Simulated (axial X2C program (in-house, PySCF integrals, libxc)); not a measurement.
**Relativistic diatomic calculation, with input and output: ScB⁻**

System: ScB⁻, single determinant with M_S = 3/2 and |Λ| = 0.
Method: TPSSh, spin-free X2C-1e, Sc dyall-acv3z, B dyall-av3z (cores contracted) (axial X2C program (in-house, PySCF integrals, libxc)).

The input:
```
{"zs": [21, 5], "q": -1, "bas": ["dyall-acv3z", "dyall-av3z"], "levels": ["PBE0", "HF", "TPSSh"], "cc": true, "r0": 2.33, "thr": -2.0, "nmax": 90, "npts": 10, "nst": 2, "ntry": 6}
```

The line is the task of a batch: nuclear charges, charge, bases, the levels to run, a first guess of the distance and further settings. This report covers TPSSh without spin-orbit coupling. The log is that of the reference distance 2.154 Å.

Hardware: 1 thread of Arm Neoverse V2, 24 GiB of memory available, shared host.

Launched within a batch (the task file carries these settings):
```bash
python <driver script> task.json out
```

The program's output:
```
spin-free X2C-1e  TPSSh
basis functions 198  fitting functions 1053  grid points 5079
iter        total energy     max residual
   1       -789.008178492     5.88e-02
   2       -789.009153645     3.13e-03
   3       -789.009323791     8.48e-03
   4       -789.009371397     1.75e-03
   5       -789.009380653     1.18e-03
   6       -789.009383207     2.74e-04
   7       -789.009383838     2.37e-04
   8       -789.009384036     5.56e-05
   9       -789.009384078     3.20e-05
  10       -789.009384092     1.71e-05
  11       -789.009384097     2.81e-06
converged
one-electron -1134.16962383  Coulomb 362.74869603  exact exchange -4.22273066  xc functional -39.16127212  nuclear repulsion 25.79554649
```

The points of the curve:

```tsv
R (Å)	E (hartree)	dipole (D; origin at the first atom, positive when the second is positive)	highest filled (eV)	lowest empty (eV)
2.025	−789.004914	−1.47	0.41	1.56
2.089	−789.008177	−1.94	0.35	1.56
2.154	−789.009384	−2.38	0.30	1.57
2.229	−789.008730	−2.86	0.24	1.57
2.305	−789.006368	−3.32	0.19	1.57
```

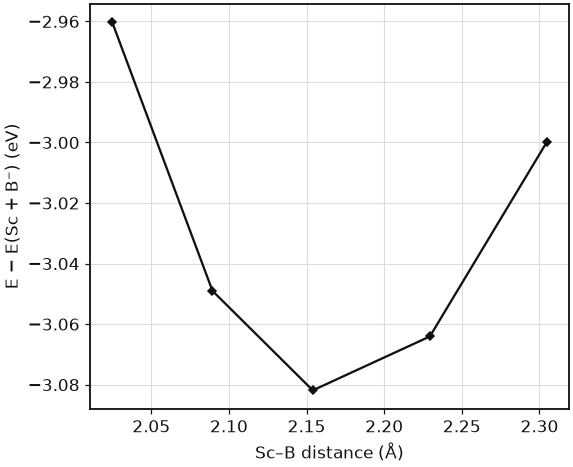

**Figure 1.** Energy at 5 bond lengths, for one set of occupations held fixed; the line joins the points. A polynomial of degree 3 through 5 points gives rₑ = 2.167 Å, ωₑ = 559.9 cm⁻¹ and Bₑ = 0.4060 cm⁻¹. The minimum lies 3.08 eV below Sc + B⁻, each computed as one determinant at the same level.

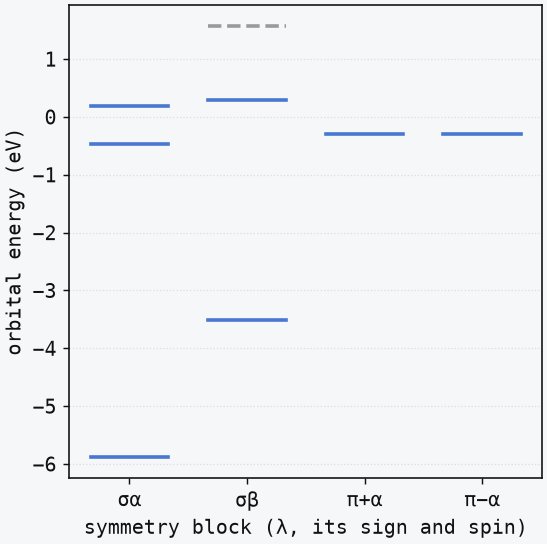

**Figure 2.** Orbital energies near the frontier at 2.15 Å, filled (solid) and empty (dashed); a label such as π−α means λ = −1 and α spin. The highest filled orbital (σβ; 45 % Sc s, 32 % Sc p) lies at 0.30 eV, the lowest empty one (σβ; 89 % Sc p, 7 % Sc s) at 1.57 eV. A filled level above zero is held only by the finite basis .

Summary:

- outcome: converged; a filled level lies above zero
- bond length rₑ: 2.167 Å
- ωₑ: 559.9 cm⁻¹
- energy at the minimum: −789.00941 hartree
- depth below the fragments: 3.08 eV
- largest ⟨S²⟩ along the curve: 3.94
- wall time: 11 s
- peak memory: 0.98 GiB

Notes:

The highest filled level (TPSSh, up to 0.41 eV) lies above zero. That is common for anions, where the functional's self-interaction leaves the outer electrons unbound; only the finite basis holds them, so such levels depend on it. Limits: 5 of the 10 points asked for were kept.
